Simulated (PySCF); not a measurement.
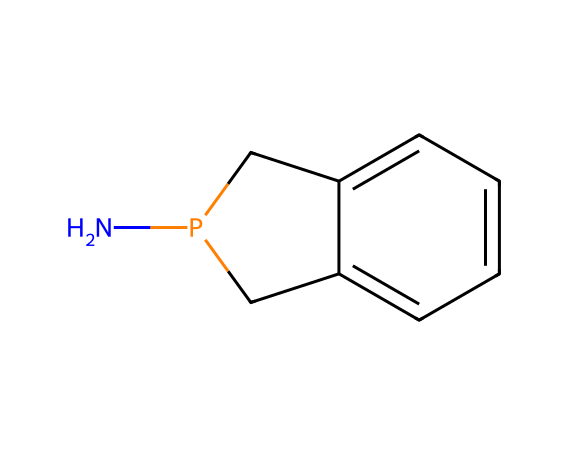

Structural formula above. The geometry was computed by an optimisation with PBE0-D3(BJ)/def2-SVP. No frequency run is at hand to confirm it as a minimum.

Describe the 3D structure.

The molecule is C₈H₁₀NP. Its SMILES string is `NP1Cc2ccccc2C1`. Independent rings (smallest set): 1 of 5 members, 1 of 6 members, 1 of them aromatic. Coordination, clear cases only: 1 P trigonal pyramidal; 2 C tetrahedral; 6 C trigonal planar.

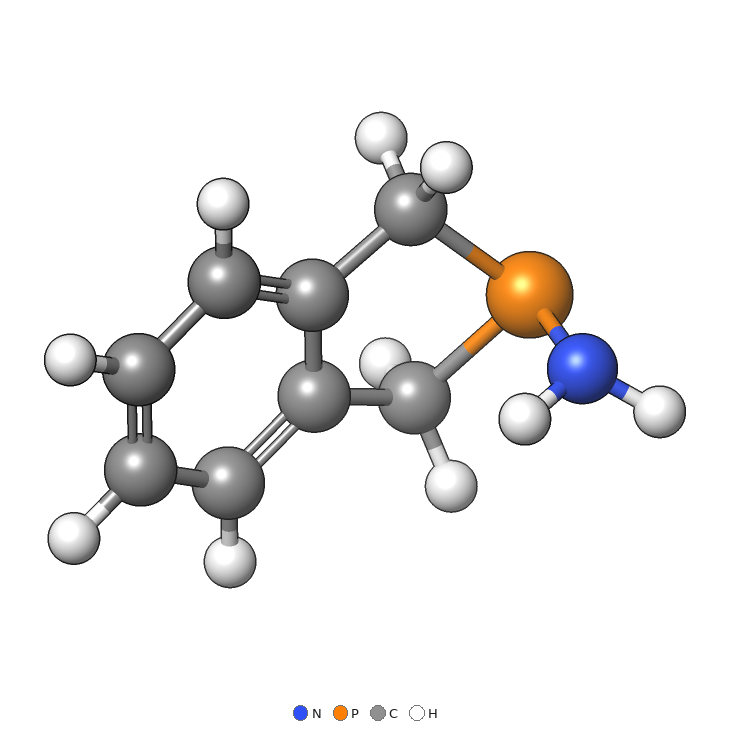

The PBE0-D3(BJ)/def2-SVP geometry optimisation behind this (20 atoms in its input) took 3.2 min of wall time on one thread of Arm Neoverse N1, with a peak memory of 0.87 GiB. The host was shared, so the time is rough.
